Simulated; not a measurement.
# 1T-MnCl2 monolayer in a perpendicular field, part 2 of 2

Wanted: the out-of-plane response of the 1T-MnCl2 monolayer. A positive field points along +c.

Plane-wave DFT, PBE-D3(BJ), built-in PAW.

So far. Step 2 (Relaxing the slab): The lattice constant a goes from 3.720 to 3.658 Å.

## 3. Single point, field 0

A sawtooth potential applies the field, turning back in the middle of the vacuum. With the dipole correction the typed value is the field outside the slab. The induced dipole is small, so the SCF threshold is tight.

The cell differs from the one that the last finished run ended in (c 34.959 → 20.800 Å).

input.yaml reads:

```yaml
crystal:
  lattice:
    - [3.6578573996, 0.0, 0.0]
    - [-1.8289286998, 3.1677974315, 0.0]
    - [0.0, 0.0, 20.800266567]
  atoms:
    - { symbol: Cl, position: [0.6666666667, 0.3333333333, 0.4326867625], spin: 0.12 }
    - { symbol: Mn, position: [0.0, 0.0, 0.5], spin: 4.37 }
    - { symbol: Cl, position: [0.3333333333, 0.6666666667, 0.5673132375], spin: 0.12 }
magnetization:
  spin_polarized: true
kpoints:
  mp_grid: { grid: [18, 18, 1] }
  band_path:
    path: [[0, 0, 0], [0.5, 0, 0], [0.33333333, 0.33333333, 0], [0, 0, 0]]
    npoints: 16
hamiltonian:
  xc: pbe
  dispersion: d3bj
scf:
  occupations: { method: fermi_dirac, width: 0.02585 }
  convergence: { dr2_threshold: 1.0e-10 }
efield:
  axis: 3
  dipole_correction: true
  ramp_position: 0.97
  ramp_width: 0.06
  amplitude: 0
output:
  dos: { projected: true, e_range: [-6, 5] }
  write_potential: true
  write_density: true
  volumetric_format: npy
  elf: true
```

The run is started by

```sh
$ dft run input.yaml --threads 2 --pin off --max-ram 3072MiB --backend cpu --events-out ev --progress --plain --runs-dir out
```

Numbers of over 12 decimals in the logs are rounded to 6 here.

The program printed:

```text
[...]
Crystal: 3 atoms, lattice volume = 241.020 Å³
Basis set: ecut = 420 eV, 4653 PW (Γ)
Bands: 21, of which v1, the nominal top of the filled ones, is band 15 counted from 1 (14 counted from 0)
Symmetry: 6 space group operations
k-points: 37 of 324 (time reversal used)
[...]
Starting moments: Σ|m| = 4.61 μB on 3 of 3 sites
[...]
SCF iter   1: F=—  HF=-6060.221198 eV  |F-HF|=—  |Δ(HF+E_count)|=         —  Δρ=2.08e-2 (↑2.08e-2 ↓9.85e-3)  dr2=5.82e-1  dr2_m=4.18e-1  M=5.000 μB ∫|m|=5.000 μB  β_m=1.00  ethr=2.02e-3  p=0.000 e·Å  D=2.53e-14 V/Å  ΔV_dip=-0.00 eV  dr2_dipole=3.30e-12  V_vac-E_F(+/−)=5.19/5.19 eV  ⟨swp⟩=1.0  Hψ=11605  notcnv=0
[...]
efield: sawtooth ramp at fractional position 0.9700 (set: `efield.ramp_position`, or a place that a band, a saddle search or an elastic batch's reference lends), width 0.0600; the density the first Hamiltonian is built on has a dipole p = 0.000 e·Å; the dipole correction subtracts the counter field D = 2.53e-14 V/Å, which shifts the + side's vacuum level by -0.00 eV against the − side's; the planar-averaged density in the ramp window peaks in size at 2.0e-7 e/Å³
[...]
SCF iter   2: F=—  HF=-6060.827517 eV  |F-HF|=—  |Δ(HF+E_count)|=   6.06e-1  Δρ=5.00e-3 (↑3.79e-3 ↓5.00e-3)  dr2=1.61e-1  dr2_m=2.32e-3  M=5.000 μB ∫|m|=5.000 μB  β_m=1.00  ethr=2.01e-3  p=-0.000 e·Å  D=-6.67e-7 V/Å  ΔV_dip=0.00 eV  dr2_dipole=1.57e-12  V_vac-E_F(+/−)=4.86/4.86 eV  ⟨swp⟩=3.8  Hψ=3034  notcnv=0  defer=1  κ⁻¹=1.0e0(r=1)
density mixer auto → broyden: gapped, with few screened modes (density of states about μ 0.15 of a free-electron gas's, 12 screened modes)
SCF iter   3: F=—  HF=-6061.273917 eV  |F-HF|=—  |Δ(HF+E_count)|=   4.46e-1  Δρ=2.70e-3 (↑2.59e-3 ↓2.70e-3)  dr2=5.23e-2  dr2_m=2.16e-5  M=5.000 μB ∫|m|=5.000 μB  β_m=1.00  ethr=5.55e-4  p=-0.000 e·Å  D=-1.53e-7 V/Å  ΔV_dip=0.00 eV  dr2_dipole=1.62e-14  V_vac-E_F(+/−)=5.01/5.01 eV  ⟨swp⟩=3.0  Hψ=2789  notcnv=0  defer=15  κ⁻¹=5.2e-2(r=2)
[...]
SCF iter  14: F=-6061.618304 eV  HF=-6061.618304 eV  |F-HF|=0.00e0  |Δ(HF+E_count)|=  1.73e-11  Δρ=2.21e-8 (↑1.99e-8 ↓2.21e-8)  dr2=2.22e-12  dr2_m=4.67e-14  M=5.000 μB ∫|m|=5.000 μB  ethr=1.00e-12  p=0.000 e·Å  D=5.46e-9 V/Å  ΔV_dip=-0.00 eV  dr2_dipole=4.12e-16  V_vac-E_F(+/−)=5.42/5.42 eV  ⟨swp⟩=2.5  Hψ=4365  notcnv=0
SCF 1 converged in 14 iterations: F = -6061.618304 eV  dr2 = 2.22e-12
[...]
this state was not tested for a lower state beside it, because the mixer in use, unlike msr1, does not test its closes by its own steps (another_mixer; see scf.mixing.algorithm and scf.lower_state_search)
NSCF: frozen V_eff on 49 k-points
efield: sawtooth ramp at fractional position 0.9700 (kept from the solve that this one continues, or follows in the run), width 0.0600; the density the first Hamiltonian is built on has a dipole p = 0.000 e·Å; the dipole correction subtracts the counter field D = 5.46e-9 V/Å, which shifts the + side's vacuum level by -0.00 eV against the − side's; the planar-averaged density in the ramp window peaks in size at 2.8e-7 e/Å³
SCF converged after 14 iterations
Magnetization: 5.0000 μB (17.0000 up, 12.0000 down)
Absolute magnetization: 5.0000 μB (∫|ρ↑−ρ↓|, with the PAW one-centre terms)
[...]
Per-site moments (μB) at R_I (Å): [(0.118990, 1.045209), (4.369620, 1.045209), (0.118990, 1.045209)]
Free energy (F): -6061.618304 eV
[...]
Internal energy: -6061.618304 eV  (E = F + TS)
E sigma→0 (E₀):  -6061.618304 eV
Fermi energy:    -2.248762 eV
Dipole field:    D = -0.000000 V/Å  (p = -0.000000 e·Å, saw-weighted, corrected)
Work function:   Φ+ = 5.4213 eV   Φ− = 5.4213 eV
Levels:          The Fermi level and band energies are counted from a zero that moves with the ramp; work functions are not
[...]
--- Band table (eV; the first three rows and the last of 74) ---
  k-point 0 ↑: bands = [... 11 lower, -5.2141, -5.1835, -5.1835, -4.7470, -3.0989, -3.0989, 0.6416, 2.0349, ... 2 higher]
  k-point 1 ↑: bands = [... 11 lower, -5.3965, -5.0809, -5.0165, -4.6866, -3.1650, -3.1129, 0.7479, 2.1596, ... 2 higher]
  k-point 2 ↑: bands = [... 11 lower, -5.4323, -5.0577, -4.8666, -4.5928, -3.3257, -3.1487, 1.0381, 2.4768, ... 2 higher]
  k-point 36 ↓: bands = [... 11 lower, -5.8811, -0.7799, -0.6035, -0.6035, 0.0899, 0.0899, 3.8251, 5.0479, ... 2 higher]
```

Elapsed: 35 s, on 2 threads of Intel Xeon Platinum 8259CL at 2.50GHz (Skylake/Cascade Lake), shared host; peak memory 0.77 GiB.

This step gave:

```
gap on the k-mesh                 : 1.705 eV
dipole along the normal           : -2.58e-8 e·Å
gap along the path                : 1.704 eV
ionisation energy, upper face     : 6.271 eV
electron affinity, upper face     : 4.567 eV
gap, the smaller of path and mesh : 1.704 eV
```

Running mean over a fixed 2.7 Å (it still follows the layers) of the planar mean; the ramp of the sawtooth is left out. Table of electron's electrostatic potential energy less the Fermi level by z:

```csv
z (Å),electron's electrostatic potential energy less the Fermi level (eV)
4,5.42
6,5.40
8,1.29
10,-5.99
12,-1.88
14,5.16
16,5.42
```

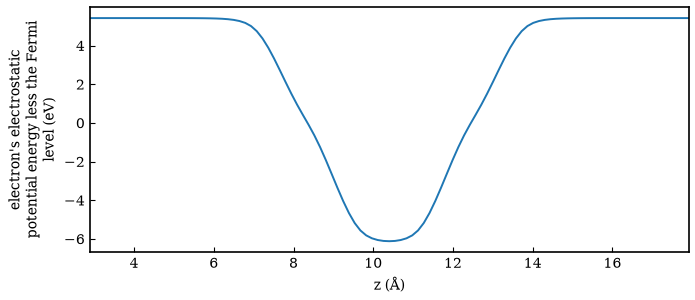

Electron's electrostatic potential energy less the Fermi level, plotted against z.

The density of states has structure finer than the step of the table below, so its rows give means over 0.5 eV, whole bins alone (the curve runs from -6 to 2.85 eV). Peaks (eV: height): total -5.42: 11.2, -4.81: 10.7, -4.73: 15.6, -3.79: 10.4, -2.36: 10.1, 1.77: 12.8, 2.27: 8.96; up -5.42: 9.73, -4.81: 9.79, -4.73: 14.9, -2.80: 8.68, -2.47: 8.28, -2.36: 10.1, -1.07: 8.83; down -5.12: 6.37, -3.79: 8.68, -2.99: 5.87, 1.20: 7.13, 1.77: 12.8, 2.27: 8.96, 2.44: 4.65.

Table of density of states by energy, zero at the Fermi level of the run, which the smearing sets inside the gap; means over each step; values in states/eV a cell:

```csv
energy (eV),total,up,down
-5.5,3.33,2.05,1.27
-5.0,4.13,1.92,2.22
-4.5,3.93,3.13,0.801
-4.0,5.62,1.98,3.64
-3.5,3.63,1.11,2.52
-3.0,3.48,1.94,1.55
-2.5,4.58,4.58,0
-2.0,0,0,0
-1.5,0.467,0.467,0
-1.0,3.55,3.55,0
-0.5,0,0,0
0.0,0,0,0
0.5,0,0,0
1.0,1.69,0,1.69
1.5,3.23,0,3.23
2.0,2.30,0,2.30
2.5,2.46,0,2.46
```

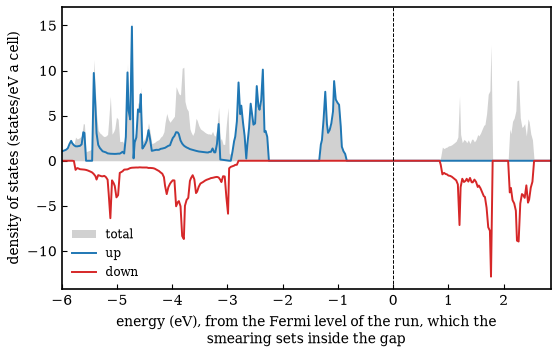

Density of states against energy. Down spins are drawn negative.

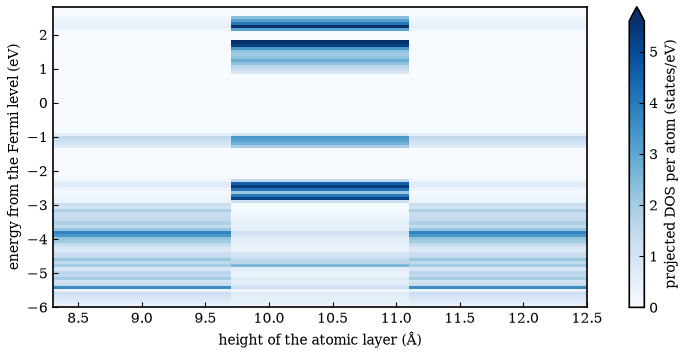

Projected DOS per atom over height of the atomic layer and energy from the Fermi level. Layers: Cl Mn Cl from below.

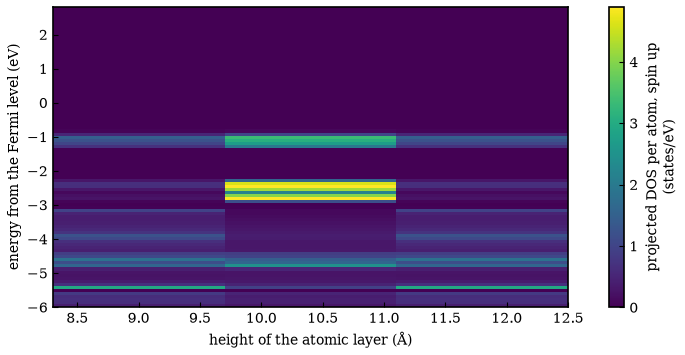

Projected DOS per atom, spin up over height of the atomic layer and energy from the Fermi level. Layers: Cl Mn Cl from below.

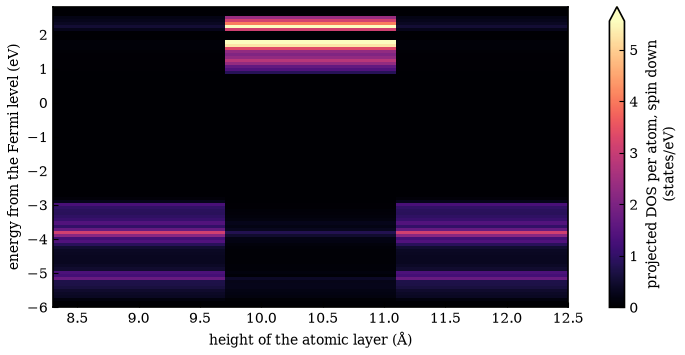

Projected DOS per atom, spin down over height of the atomic layer and energy from the Fermi level. Layers: Cl Mn Cl from below.

Deep bands are left out, so band numbers here count from the lowest band kept and differ from the log's. The electronic bands at the labelled points (eV, zero at the Fermi level of the run, which the smearing sets inside the gap; # counts the bands kept):

```csv
point,up #8,up #9,up #10,up #11,down #7,down #8,down #9,down #10
Γ,-2.93,-2.50,-0.85,-0.85,1.20,1.20,1.45,2.29
M,-2.65,-2.50,-1.00,-0.93,0.85,1.75,1.79,2.40
K,-2.42,-2.42,-1.18,-1.18,1.47,1.65,1.65,2.34
Γ,-2.93,-2.50,-0.85,-0.85,1.20,1.20,1.45,2.29
```

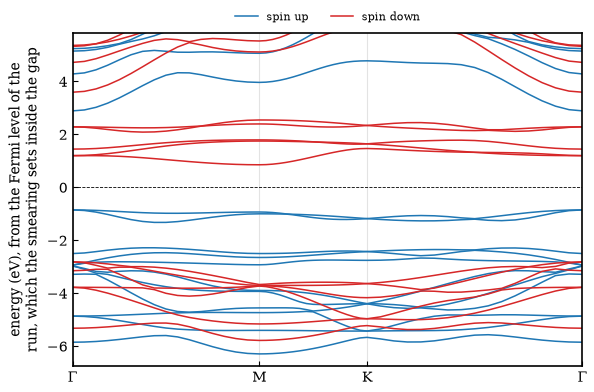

Electronic bands along the path; the two colours are the two spins.

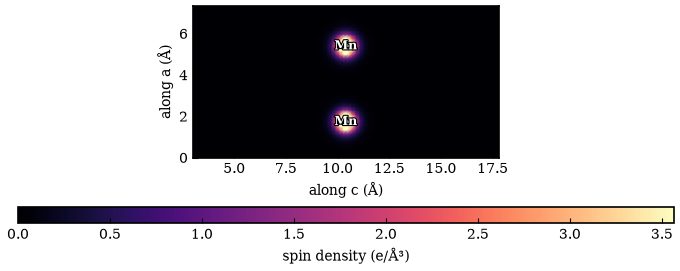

Spin density in the ca plane at fractional y = 0.000, with atoms of Mn within 0.2 Å of it. The map starts off the cell's origin, so that atoms lie inside it. The far vacuum is left out of the map.

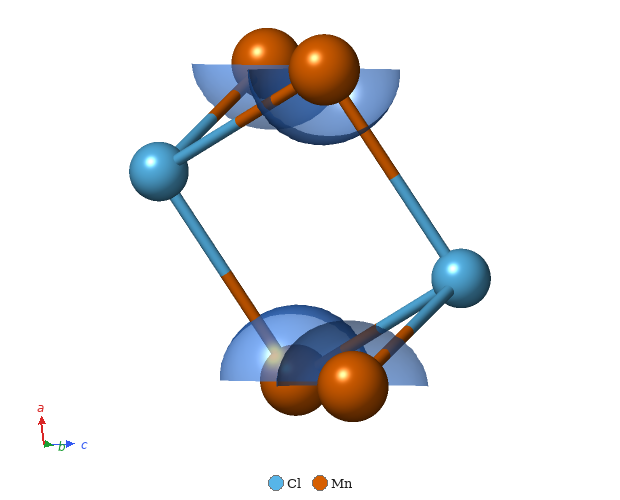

Surface of spin density = 0.51 e/Å³, which holds about 70 % of the integral of its size.

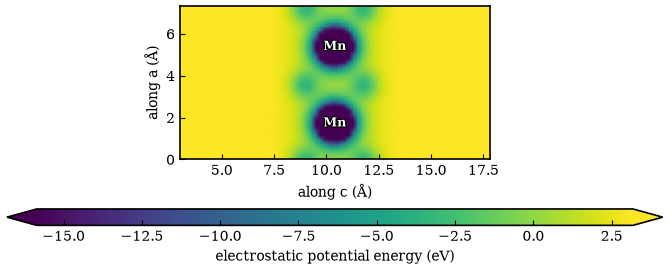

Electrostatic potential energy in the ca plane at fractional y = 0.000, with atoms of Mn within 0.2 Å of it. With pseudopotentials it is smooth inside the atoms' cores, unlike the true potential. The map starts off the cell's origin, so that atoms lie inside it. The far vacuum is left out of the map.

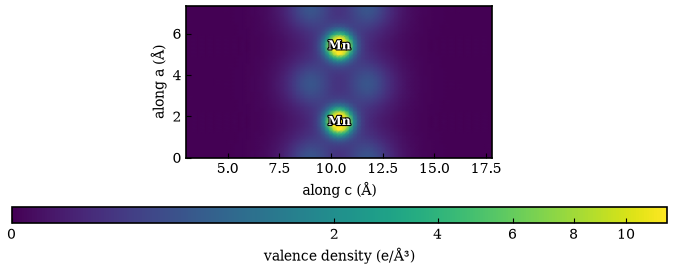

Valence density in the ca plane at fractional y = 0.000, with atoms of Mn within 0.2 Å of it. It is the smooth field of the valence electrons, not physical close to the nuclei. The map starts off the cell's origin, so that atoms lie inside it. The colour scale is stretched toward low values. The far vacuum is left out of the map.

The gap is 1.70 eV, with the valence edge 6.27 eV and the conduction edge 4.57 eV under the upper vacuum level.

## 4. Atoms held, field 0.1 V/Å

Edit input.yaml of step 3 so:

```diff
@@ -27,5 +27,4 @@
   ramp_width: 0.06
-  amplitude: 0
+  amplitude: 0.1
 output:
-  dos: { projected: true, e_range: [-6, 5] }
   write_potential: true
@@ -33,2 +32 @@
   volumetric_format: npy
-  elf: true
```

The program printed:

```text
[...]
Crystal: 3 atoms, lattice volume = 241.020 Å³
Basis set: ecut = 420 eV, 4653 PW (Γ)
Bands: 21, of which v1, the nominal top of the filled ones, is band 15 counted from 1 (14 counted from 0)
Symmetry: 6 space group operations
k-points: 37 of 324 (time reversal used)
[...]
Starting moments: Σ|m| = 4.61 μB on 3 of 3 sites
[...]
k-point 1 ↑: bands = [... 11 lower, -5.3968, -5.0812, -5.0168, -4.6867, -3.1651, -3.1131, 0.7446, 2.1530, ... 2 higher]
  k-point 2 ↑: bands = [... 11 lower, -5.4326, -5.0580, -4.8669, -4.5930, -3.3258, -3.1489, 1.0344, 2.4582, ... 2 higher]
  k-point 36 ↓: bands = [... 11 lower, -5.8624, -0.7802, -0.6044, -0.6033, 0.0878, 0.0914, 3.8244, 5.0370, ... 2 higher]
[key lines of the parts left out:]
SCF converged after 14 iterations
Magnetization: 5.0000 μB (17.0000 up, 12.0000 down)
Free energy (F): -6061.619587 eV
Fermi energy:    -2.249000 eV
Dipole field:    D = 0.019269 V/Å  (p = 0.025666 e·Å, saw-weighted, corrected)
```

It took 32 s on 2 threads; peak memory 0.78 GiB; 62 s of CPU time.

The dipole is 0.0257 e·Å, and the gap 1.704 eV.

## 5. Atoms held, field -0.1 V/Å

Edit input.yaml of step 4 so:

```diff
@@ -27,3 +27,3 @@
   ramp_width: 0.06
-  amplitude: 0.1
+  amplitude: -0.1
 output:
```

The program printed:

```text
[...]
Crystal: 3 atoms, lattice volume = 241.020 Å³
Basis set: ecut = 420 eV, 4653 PW (Γ)
Bands: 21, of which v1, the nominal top of the filled ones, is band 15 counted from 1 (14 counted from 0)
Symmetry: 6 space group operations
k-points: 37 of 324 (time reversal used)
[...]
Starting moments: Σ|m| = 4.61 μB on 3 of 3 sites
[...]
k-point 1 ↑: bands = [... 11 lower, -5.3968, -5.0812, -5.0168, -4.6867, -3.1651, -3.1131, 0.7446, 2.1530, ... 2 higher]
  k-point 2 ↑: bands = [... 11 lower, -5.4326, -5.0580, -4.8669, -4.5930, -3.3258, -3.1489, 1.0344, 2.4582, ... 2 higher]
  k-point 36 ↓: bands = [... 11 lower, -5.8624, -0.7802, -0.6044, -0.6033, 0.0878, 0.0914, 3.8244, 5.0370, ... 2 higher]
[key lines of the parts left out:]
SCF converged after 14 iterations
Magnetization: 5.0000 μB (17.0000 up, 12.0000 down)
Free energy (F): -6061.619587 eV
Fermi energy:    -2.249000 eV
Dipole field:    D = -0.019269 V/Å  (p = -0.025666 e·Å, saw-weighted, corrected)
```

Elapsed: 32 s, on 2 threads; peak memory 0.78 GiB.

The dipole is -0.0257 e·Å, and the gap 1.704 eV.

## 6. Response, atoms held

This step: plane-wave DFT, PBE-D3(BJ), built-in PAW; response to a field along the normal, atoms held.

The dipoles give the slope, and the difference of two potentials shows where the field is screened.

Numbers from this step:

- equivalent conductor thickness p/(ε₀AE): 4.008 Å
- distance between the outer atoms: 2.800 Å

The dipole of the cell by applied field:

```csv
applied field (V/Å),dipole of the cell (e·Å)
-0.1000,-0.0257
0.0000,-2.6e-8
0.1000,0.0257
```

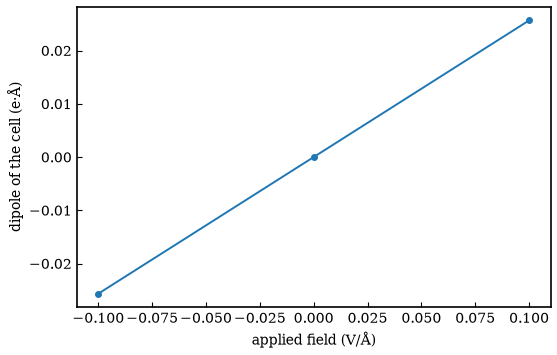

Dipole of the cell against applied field.

The total moment stays at 5 μB for applied field from -0.1 to 0.1 V/Å.

Local field over the applied field, running mean. From the potentials at -0.1 and 0.1 V/Å; running mean over 2.5 Å. Table of local field over applied field by z:

```csv
z (Å),local field over applied field
4.5,1.000
5.0,0.999
5.5,0.995
6.0,0.984
6.5,0.953
7.0,0.875
7.5,0.741
8.0,0.578
8.5,0.416
9.0,0.291
9.5,0.218
10.0,0.189
10.5,0.183
11.0,0.197
11.5,0.241
12.0,0.335
12.5,0.479
13.0,0.644
13.5,0.799
14.0,0.913
14.5,0.969
15.0,0.990
15.5,0.997
16.0,0.999
16.5,1.000
```

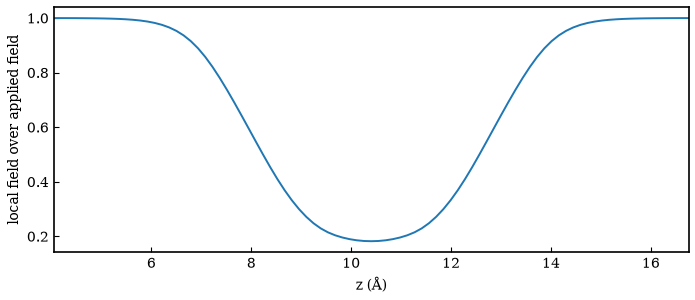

Local field over applied field against z.

Electrons, planar mean, per unit field. Table of induced electron density by z:

```csv
z (Å),induced electron density (e/Å³ per V/Å)
5,4.7e-6
6,6.2e-5
7,6.5e-4
8,0.00336
9,9.1e-4
10,-0.00103
11,0.00111
12,-0.00149
13,-0.00278
14,-4.1e-4
15,-3.7e-5
16,-2.8e-6
```

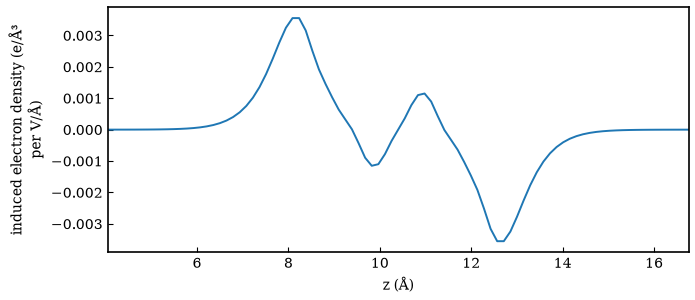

Induced electron density, plotted against z.

By hand: between -0.1 and 0.1 V/Å the dipole changes by 0.05133 e·Å, a slope of 0.2567 e·Å²/V. A perfect conductor of thickness t has p = ε₀AEt, so t = 180.95 × 0.2567 / 11.587 = 4.01 Å (e/ε₀ = 180.95 V·Å, A in Å²).

The induced dipole is that of a conductor 4.01 Å thick.

## 7. What came out

| Property | Result |
| --- | --- |
| gap without field | 1.70 eV |
| ionisation energy, upper face | 6.27 eV |
| electron affinity, upper face | 4.57 eV |
| equivalent conductor thickness, atoms held | 4.01 Å |

The induced dipole equals that of a perfect conductor 4.01 Å thick, while the outer atoms lie 2.80 Å apart; an out-of-plane ε follows only once a thickness t is chosen, by 1 − 1/ε = 4.01 Å / t. The gap stays within 0.01 eV of 1.70 eV over the fields run, up to 0.1 V/Å in size. Semilocal functionals give gaps that are too small, and excitons are not included. The magnetic order is the one reached from the typed start; other orders were not compared.

[Logs are printed without paths, hosts, clocks, repeated set-up lines and the standing remarks that a program may print on its own settings, such as how far it seeks lower states.]

[Hosts, paths, dates, database ids (printed as entryN), source tags and the programs' standing remarks are cut or masked in the printed files.]

[Maps of the electrostatic potential energy from the program leave out the sawtooth potential of an applied field or a dipole correction, so their vacuum need not be flat; planar profiles and work functions include it.]
